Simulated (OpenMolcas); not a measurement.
# GeS (germanium sulfide), step by step

Aim: a series of 10 runs (HF/def2-TZVP, CASSCF(4,4)/def2-TZVP, CASPT2(4,4)/def2-TZVP) of GeS. 

Program for the calculation: OpenMolcas 26.06.

### Step 1. The system as given

GeS: 2 atoms, total charge 0, spin state singlet. SMILES: `[S+]#[Ge-]`. The bond length is the measured one.

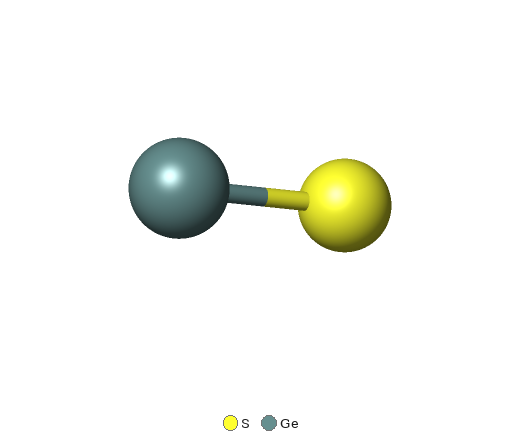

Viewed from a chosen angle; sulfur yellow, germanium teal.

### Step 2. A single-point energy at HF/def2-TZVP (RICD fitting) (run 1)

The input, mol.xyz:

```xyz
2

S      0.000000     0.000000     0.000000
Ge     0.000000     0.000000     2.012086
```

The input, step1.input:

```
* GeS Hartree-Fock
&GATEWAY
Coord=mol.xyz
Basis=def2-TZVP
Group=NoSym
RICD
&SEWARD
&SCF
PrOrbitals=0
```

Command:

```console
$ export MOLCAS_MEM=1860
$ pymolcas step1.input > step1.log
```

Output:

```text
--- Start Module: gateway ---
[...]
--- Stop Module: gateway /rc=_RC_ALL_IS_WELL_ ---
[...]
--- Start Module: seward ---
[...]
      Basis functions           85
--- Stop Module: seward /rc=_RC_ALL_IS_WELL_ ---
[...]
--- Start Module: scf ---
[...]
       Convergence after  11 Iterations
[...]
::    Total SCF energy                              -2472.9425793101
[...]
      Total spin, S                                     0.0000000000
[...]
      Total electronic charge=   48.000000
      Total            charge=   -0.000000
[...]
      Dipole Moment (debye):
      Origin of the operator (angstrom)=    0.0000    0.0000    1.4046
                   X= -5.7994E-15               Y=  4.4592E-15               Z=  2.7933E+00           Total=  2.7933E+00
      Quadrupole Moment (debye*angstrom):
[...]
--- Stop Module: scf /rc=_RC_ALL_IS_WELL_ ---
[...]
```

It took 4.2 s on 1 thread of Arm Neoverse V2, shared host; peak memory 0.087 GiB.

### Step 3. The excited states at CASSCF(4,4)/def2-TZVP (RICD fitting, 3 states averaged) (run 2)

mol.xyz is that of step 2.

The input, step2.input:

```
* GeS CASSCF
>>> EXPORT MOLCAS_PRINT=2

&GATEWAY
  Coord
  mol.xyz
  Basis
  def2-TZVP
  Group
  NoSym
  RICD

&SEWARD

&RASSCF
  FileOrb
  $CurrDir/step1.ScfOrb
  Spin
  1
  Nactel
  4 0 0
  Inactive
  22
  Ras2
  4
  CIRoot
  3 3 1
  OrbListing
  Nothing
  OrbAppear
  Compact
```

Command:

```console
$ export MOLCAS_MEM=1860
$ pymolcas step2.input > step2.log
```

Output:

```text
--- Start Module: gateway ---
[...]
--- Start Module: seward ---
[...]
      Basis functions           85
[...]
      Number of active orbitals                  4
[...]
      Spin quantum number                      0.0
[...]
      Active orbitals                            4
[...]
      Number of CSFs                            20
[...]
      Number of root(s) required                 3
[...]
      Convergence after 12 iterations
[...]
      printout of CI-coefficients larger than  0.05 for root  1
      energy=   -2472.967610
      conf/sym  1111     Coeff  Weight
             1  2200  -0.92486 0.85536
             3  2u0d   0.22955 0.05269
             4  u2d0  -0.22955 0.05269
             8  2002   0.10489 0.01100
            10  udud  -0.09309 0.00867
            12  0220   0.10489 0.01100
[...]
      Natural orbitals and occupation numbers for root  1
      sym 1:   1.935417   1.935417   0.064583   0.064583
      Natural orbitals and occupation numbers for root  2
      sym 1:   1.499266   1.499266   0.500734   0.500734
      Natural orbitals and occupation numbers for root  3
      sym 1:   1.499753   1.499753   0.500247   0.500247
      ************************************************************************************************************************
      *                                                    Final results                                                     *
[...]
::    RASSCF root number  1 Total energy:  -2472.96760980
::    RASSCF root number  2 Total energy:  -2472.82818895
::    RASSCF root number  3 Total energy:  -2472.82663614
[...]
      Dipole Moment (debye):
      Origin of the operator (angstrom)=    0.0000    0.0000    1.4046
                   X= -2.1216E-14               Y=  3.7990E-14               Z=  1.1598E-01           Total=  1.1598E-01
      Quadrupole Moment (debye*angstrom):
[...]
```

Run time: 5.7 s. Hardware: 1 thread of Arm Neoverse V2, shared host; peak memory 0.088 GiB.

The roots found:

```csv
excited state,energy (eV)
1,3.794
2,3.836
```

Runs 3 to 6 aren't shown in full; the table further down has their settings and results.

### Step 4. The excited states at CASPT2(4,4)/def2-TZVP (RICD fitting, ipea shift 0.25 Eh, pt2 variant MS, 3 states averaged, sigma2 shift 0.3) (run 7)

mol.xyz is that of step 3.

The input, step7.inp:

```
&GATEWAY
  COORD = mol.xyz
  BASIS = def2-TZVP
  GROUP = NoSym
  RICD

&SEWARD

&RASSCF
  FILEORB = $CurrDir/step2.RasOrb
  SPIN = 1
  NACTEL = 4 0 0
  INACTIVE = 22
  RAS2 = 4
  CIROOT = 3 3 1
  ORBLISTING = Nothing
  ORBAPPEAR = Compact

&CASPT2
  MULTISTATE = all
  SIG2 = 0.3

&RASSI
  NROFJOBIPHS = 1 all
  IPHNAMES
  JOBMIX
  EJOB
```

Command:

```console
$ export MOLCAS_MEM=1860
$ pymolcas step7.inp > step7.log
```

Output:

```text
--- Start Module: gateway ---
[...]
      Basis functions           85
[...]
      Number of active orbitals                  4
[...]
      Spin quantum number                      0.0
[...]
      Active orbitals                            4
[...]
      Number of CSFs                            20
[...]
      Number of root(s) required                 3
[...]
      Convergence after  4 iterations
[...]
      printout of CI-coefficients larger than  0.05 for root  1
      energy=   -2472.967610
      conf/sym  1111     Coeff  Weight
             1  2200  -0.92486 0.85537
             3  2u0d   0.22954 0.05269
             4  u2d0  -0.22954 0.05269
             8  2002   0.10489 0.01100
            10  udud  -0.09309 0.00867
            12  0220   0.10489 0.01100
[...]
      Natural orbitals and occupation numbers for root  1
      sym 1:   1.935418   1.935418   0.064582   0.064582
      Natural orbitals and occupation numbers for root  2
      sym 1:   1.499266   1.499266   0.500734   0.500734
      Natural orbitals and occupation numbers for root  3
      sym 1:   1.499753   1.499753   0.500247   0.500247
      ************************************************************************************************************************
      *                                                    Final results                                                     *
[...]
::    RASSCF root number  1 Total energy:  -2472.96760967
::    RASSCF root number  2 Total energy:  -2472.82818898
[...]
      Total electronic charge=   48.000000
      Total            charge=   -0.000000
[...]
::    MS-CASPT2 Root  3     Total energy:  -2473.04574948
[...]
::    RASSI State    1     Total energy:   -2473.19575960658858
::    RASSI State    2     Total energy:   -2473.04847221138698
::    RASSI State    3     Total energy:   -2473.04574947535821
[...]
```

Wall time 6 s (1 thread of Arm Neoverse V2, shared host); peak memory 0.088 GiB.

The roots found:

```csv
excited state,energy (eV),strength
1,4.008,0.0000
2,4.082,0.0000
```

Runs 8 to 9 aren't shown in full; the table further down has their settings and results.

### Step 5. The distorted shape: a single-point energy at CASPT2(4,4)/def2-TZVP (RICD fitting, ipea shift 0.25 Eh, pt2 variant SS, sigma2 shift 0.5) (run 10)

The input, step10.input:

```
&GATEWAY
 Coord
 2
 angstrom
 S        0.000000       0.000000      -3.018114
 Ge       0.000000       0.000000       2.012086
 Basis=def2-TZVP
 Group=NoSym
 RICD

&SEWARD

&RASSCF
 FileOrb=$CurrDir/step2.RasOrb
 Spin=1
 Nactel=4 0 0
 Inactive=22
 Ras2=4
 OrbListing=Nothing
 OrbAppear=Compact

&CASPT2
 Sig2=0.5

&RASSI
 NrOfJobIphs=1 all
 IphNames
 JOBMIX
 EJob
```

Command:

```console
$ export MOLCAS_MEM=1860
$ pymolcas step10.input > step10.log
```

Output:

```text
--- Start Module: gateway ---
[...]
--- Stop Module: gateway /rc=_RC_ALL_IS_WELL_ ---
[...]
      Basis functions           85
[...]
      Number of active orbitals                  4
[...]
      Spin quantum number                      0.0
[...]
      Active orbitals                            4
[...]
      Number of CSFs                            20
[...]
      Number of root(s) required                 1
[...]
      Convergence after 14 iterations
[...]
      printout of CI-coefficients larger than  0.05 for root  1
      energy=   -2472.814073
      conf/sym  1111     Coeff  Weight
             1  2200   0.44073 0.19425
             8  2002  -0.43296 0.18745
            10  udud   0.43292 0.18742
            12  0220  -0.43296 0.18745
            15  uudd   0.24982 0.06241
            20  0022   0.42546 0.18102
      Natural orbitals and occupation numbers for root  1
      sym 1:   1.013231   1.013231   0.986769   0.986769
      ************************************************************************************************************************
      *                                                    Final results                                                     *
[...]
::    RASSCF root number  1 Total energy:  -2472.81407305
[...]
      Total electronic charge=   48.000000
      Total            charge=   -0.000000
[...]
      E2 (Variational):          -0.1763872983
      Total energy:           -2472.9904603473
[...]
      Reference weight:           0.91952
[...]
::    CASPT2 Root  1     Total energy:  -2472.99046035
[...]
::    RASSI State    1     Total energy:   -2472.99046034734056
[...]
  SPIN-FREE ENERGIES:
  (Shifted by EMIN (a.u.) =      -2472.9904603473)
 SF State       Relative EMIN(au)   Rel lowest level(eV)    D:o, cm**(-1)      Abs_M
     1             0.0000000000        0.0000000000              0.0000         0.0
[...]
```

Wall time 6 s (1 thread of Arm Neoverse V2, shared host); peak memory 0.087 GiB.

### Step 6. Overview of the runs

```csv
run,level,task,active rule,partner,energy (Eh),dipole moment (D) of the reference,wall time
1,HF/def2-TZVP (RICD fitting),energy,–,base,-2472.942579,2.79,4.2 s
2,"CASSCF(4,4)/def2-TZVP (RICD fitting, 3 states averaged)",excited,frontier window,base,-2472.967610,1.48,5.7 s
3,"CASPT2(4,4)/def2-TZVP (RICD fitting, ipea shift 0.25 Eh, pt2 variant MS, 3 states averaged, sigma2 shift 0.1)",excited,frontier window,base,-2473.195761,1.48,6 s
4,"CASPT2(4,4)/def2-TZVP (RICD fitting, ipea shift 0.25 Eh, pt2 variant SS, sigma2 shift 0.1)",energy,frontier window,S1–Ge2 5.03 Å,–,–,6.3 s
5,"CASPT2(4,4)/def2-TZVP (RICD fitting, ipea shift 0.25 Eh, pt2 variant MS, 3 states averaged, sigma2 shift 0.2)",excited,frontier window,base,-2473.195761,1.48,6 s
6,"CASPT2(4,4)/def2-TZVP (RICD fitting, ipea shift 0.25 Eh, pt2 variant SS, sigma2 shift 0.2)",energy,frontier window,S1–Ge2 5.03 Å,–,–,6 s
7,"CASPT2(4,4)/def2-TZVP (RICD fitting, ipea shift 0.25 Eh, pt2 variant MS, 3 states averaged, sigma2 shift 0.3)",excited,frontier window,base,-2473.195760,1.48,6 s
8,"CASPT2(4,4)/def2-TZVP (RICD fitting, ipea shift 0.25 Eh, pt2 variant SS, sigma2 shift 0.3)",energy,frontier window,S1–Ge2 5.03 Å,–,–,6 s
9,"CASPT2(4,4)/def2-TZVP (RICD fitting, ipea shift 0.25 Eh, pt2 variant MS, 3 states averaged, sigma2 shift 0.5)",excited,frontier window,base,-2473.195669,1.48,6 s
10,"CASPT2(4,4)/def2-TZVP (RICD fitting, ipea shift 0.25 Eh, pt2 variant SS, sigma2 shift 0.5)",energy,frontier window,S1–Ge2 5.03 Å,–,–,6 s
```

### Step 7. Results

```
                                                                       quantity           value
                  run 9, CASPT2(4,4)/def2-TZVP: energy of the lowest of 3 roots  -2473.19567 Eh
                   run 9, CASPT2(4,4)/def2-TZVP: dipole moment (CASSCF density)          1.48 D
run 9, CASPT2(4,4)/def2-TZVP: lowest excitation energy within this active space         4.01 eV
```

All runs together took 58 s, the longest 6.3 s. 4 of the 10 runs ended normally but are set aside, since settings or state are in doubt.
